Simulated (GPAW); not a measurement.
# Band structures of PbS, PbSe and PbTe

PbS, PbSe and PbTe in single layers of one structure, each calculated in GPAW with the PBE functional. They differ in one element alone, S, Se and Te, which stand in one column of the periodic table. Each panel has its zero at its own valence-band top.

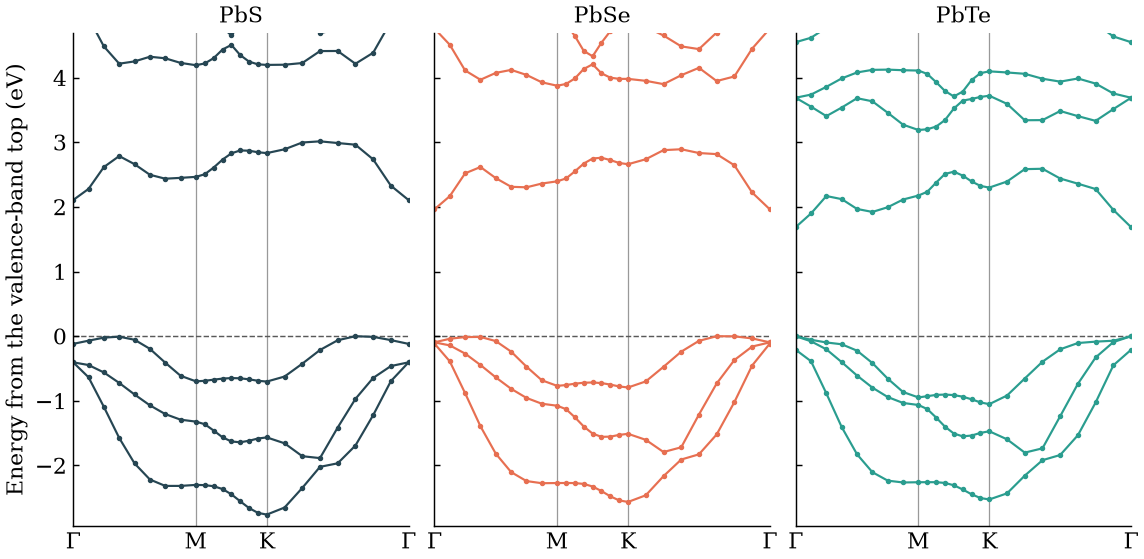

```
compound  a (Å)  gap on the path (eV)      kind                                     valence top  conduction bottom
     PbS   3.96                  2.11  indirect  between Γ and K (about 38 % of the way from Γ)                  Γ
    PbSe   4.08                  1.96  indirect  between Γ and K (about 38 % of the way from Γ)                  Γ
    PbTe   4.34                  1.69    direct                                               Γ                  Γ
```

From PbS to PbTe the gap falls at each step, from 2.11 to 1.69 eV. PbS is indirect, PbSe is indirect and PbTe is direct. Spin–orbit coupling is left out, which matters most for the heaviest of them.

Measured cost of this study's runs, whether or not they are used above (GPAW, PBE, 2 atoms, cutoff 450 eV), on shared hosts:

| run | formula | k-mesh | hardware | wall time |
| --- | --- | --- | --- | --- |
| SCF | PbS | 9×9×1 | 4 MPI ranks of Arm Neoverse V1 | 6.1 s |
| bands | PbS | – | 4 MPI ranks of Arm Neoverse V1 | 8.9 s |
| SCF | PbSe | 9×9×1 | 4 MPI ranks of Arm Neoverse V1 | 5.9 s |
| bands | PbSe | – | 4 MPI ranks of Arm Neoverse V1 | 8.1 s |
| SCF | TePb | 9×9×1 | 8 MPI ranks of Intel Xeon Platinum 8259CL at 2.50GHz (Skylake/Cascade Lake) | 9.4 s |
| bands | TePb | – | 8 MPI ranks of Intel Xeon Platinum 8259CL at 2.50GHz (Skylake/Cascade Lake) | 11 s |

Each time is that of one step. Some steps read the files of earlier runs, which need not all be listed here.
